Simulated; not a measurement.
CH₅FSi

Input

```
crystal:
  periodic: [false, false, false]
  atoms:
    - { symbol: Si, position_ang: [0.0, 0.0, 0.0] }
    - { symbol: F, position_ang: [0.0, 0.0, 1.59] }
    - { symbol: H, position_ang: [1.3768, 0.0, -0.4862] }
    - { symbol: C, position_ang: [-0.8808, 1.5259, -0.6227] }
    - { symbol: H, position_ang: [-1.9334, 1.2723, -0.8671] }
    - { symbol: H, position_ang: [-0.8624, 2.3106, 0.1622] }
    - { symbol: H, position_ang: [-0.3704, 1.9025, -1.5336] }
    - { symbol: H, position_ang: [-0.6877, -1.1914, -0.4862] }
basis:
  gaussian: { orbitals: def2-SVP }
hamiltonian:
  xc: b3lyp
  dispersion: d4
relax:
  f_tol: 0.02
  max_steps: 40
output:
  orbitals: {}
```

Launched as:

```sh
dft run input.yaml --threads 1 --pin off --max-ram 2048MiB --backend cpu --events-out ev --progress --plain --runs-dir out
```

The fields are those of the run's last geometry, not of the input's.

The calculation used an electronic-structure code, RKS B3LYP-D4/def2-SVP.

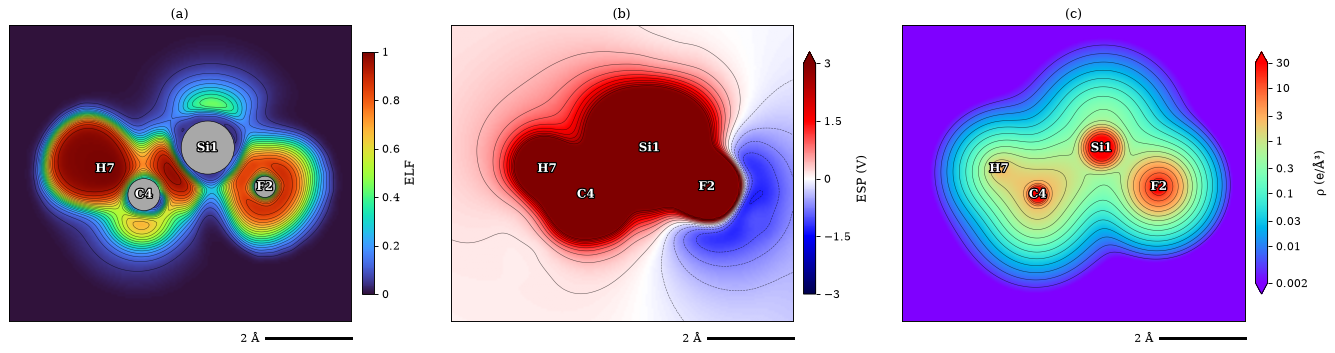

Figure 1. (a) electron localisation function; (b) molecular electrostatic potential; (c) total electron density on the plane of atoms Si1, C4 and H7. Grey discs cover the atomic cores in the ELF map.

**Interpret the plot.**

The section cuts through Si, F, C and H sites. Si–F (1.63 Å): the density is about 0.97 e/Å³ at the midpoint; the ELF peaks at about 0.85 in the valence shell of F, 0.6 Å from its nucleus, and is about 0.40 at the midpoint. C–Si (1.87 Å): ρ at the midpoint is about 0.99 e/Å³; the ELF peaks at about 0.95 between the atoms (a shared electron pair). C–H (1.10 Å): ρ at the midpoint is about 1.9 e/Å³; the ELF climbs to about 1 towards the hydrogen, as it does in any bond to H: a covalent bond by its length. The ELF also peaks beside F2, away from the bonds: lone-pair regions. In this plane, outside the dense part of the molecule, the potential is most negative (−1.3 V) near F2.

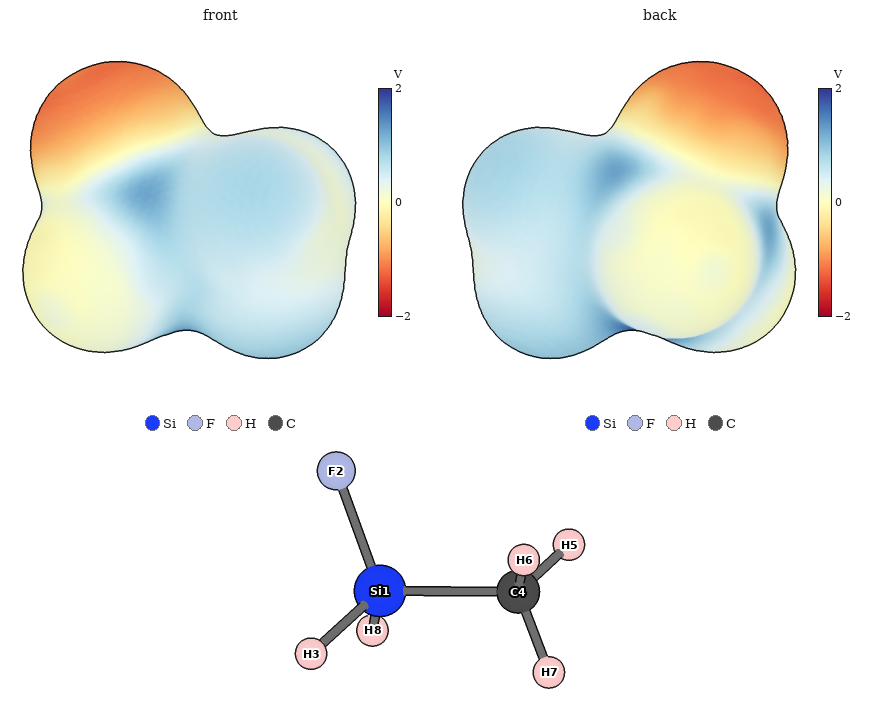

Figure 2. The electrostatic potential painted on the density surface at 0.002 e/bohr³, seen from the front and from behind; red is negative and blue positive. The bare structure is drawn below in the same view.

**Which sites attract a positive test charge, and which a negative one?**

A positive charge is drawn to the negative regions and a negative charge to the positive ones. The most negative region (about −1.2 V, or −28 kcal/mol for a unit charge) lies over F2, the most positive (about +1.6 V, or +37 kcal/mol for a unit charge) over Si1.

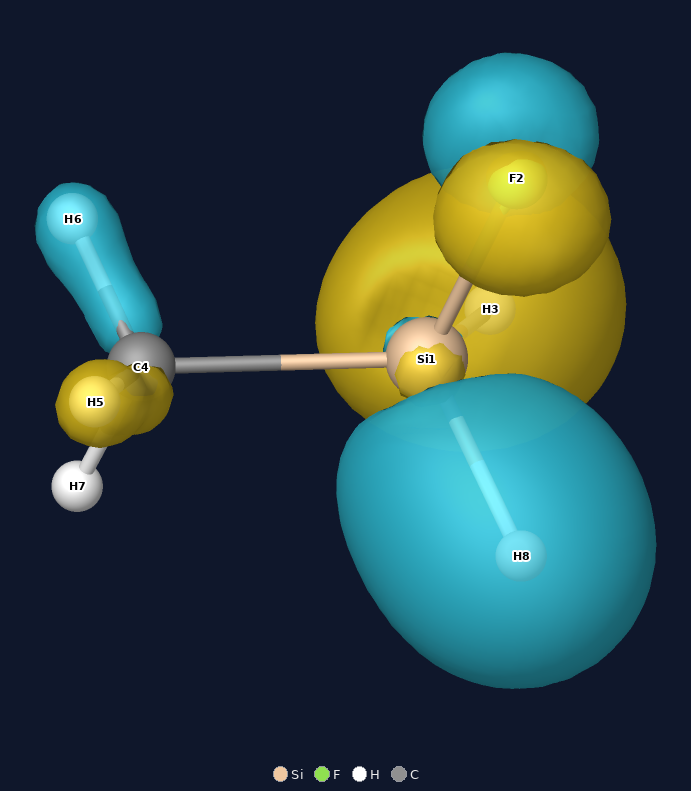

Figure 3. The HOMO−1 at ±0.15 Å⁻³ᐟ² (yellow and cyan are the two phases), seen at an oblique angle.

**Where does this orbital lie, and at what energy?**

By Hirshfeld shares it lies mainly on Si1 (about 30 %), H3 (about 25 %), H8 (about 25 %) and F2 (about 15 %). Its energy is −9.06 eV.

Run time: the B3LYP-D4/def2-SVP relaxation behind this (8 atoms in its input) needed 19 s (wall time) on one thread of Intel Xeon Platinum 8488C (Sapphire Rapids), with a peak memory of 0.15 GiB. The host was shared, so the time is rough. The program was a development build.
